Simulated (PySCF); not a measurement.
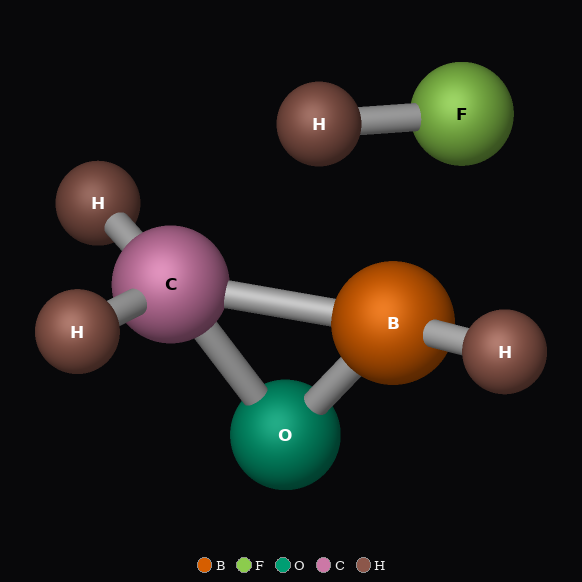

The computed structure is the end point of a PBE0-D4/def2-TZVP saddle-point search. Method: RKS PBE0-D4/def2-TZVPP, density fitting (PySCF 2.14.0).

### What is the dispersion correction?

−8.0 kJ/mol.

A run of the PBE0-D4/def2-TZVPP calculation behind this (8 atoms in its input) took 8.6 s (wall time) on 4 threads of Arm Neoverse V2. The host was shared with other jobs.
